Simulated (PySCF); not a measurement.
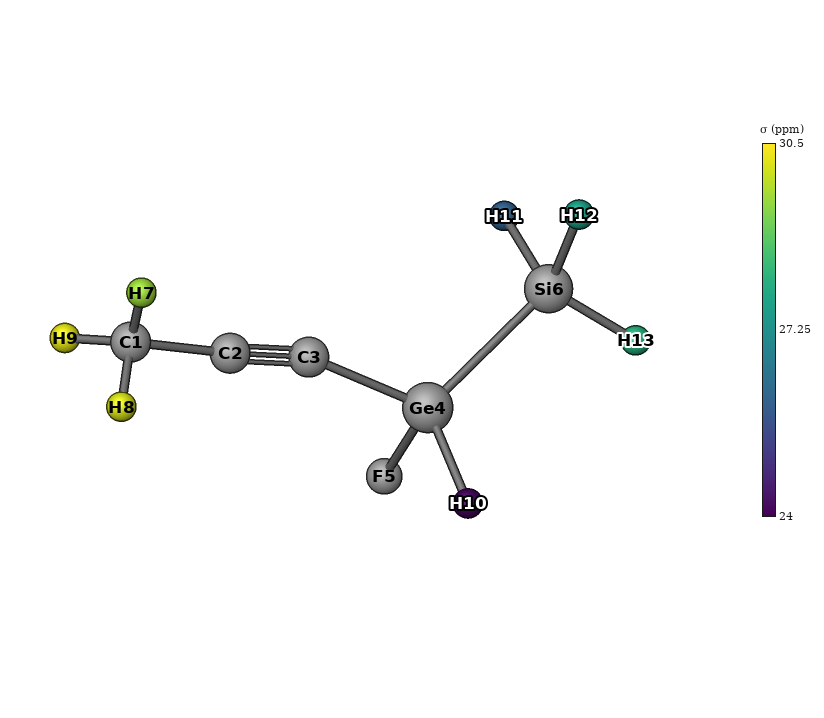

Atoms are coloured by their isotropic NMR shieldings (H only, the others grey). Geometry: a frame of a GFN2-xTB molecular-dynamics simulation, not a minimum. Properties computed with GIAO PBE0/pcSseg-1 NMR shielding, non-relativistic, gas phase (PySCF 2.14.0).

> Which H atom is the most shielded (lowest chemical shift)?

H9 (30.21 ppm).

> Which H atom is the least shielded (highest chemical shift)?

H10 (24.13 ppm).

> How wide is the range of H shifts?

6.08 ppm.

Give the isotropic NMR shieldings of the H atoms atom by atom.

| atom | σ (ppm) |
| --- | --- |
| H7 | 29.52 |
| H8 | 30.10 |
| H9 | 30.21 |
| H10 | 24.13 |
| H11 | 26.02 |
| H12 | 27.69 |
| H13 | 28.13 |

The PBE0/pcSseg-1 NMR shielding run behind this (13 atoms in its input) took 2.1 min on one thread (processor not recorded).
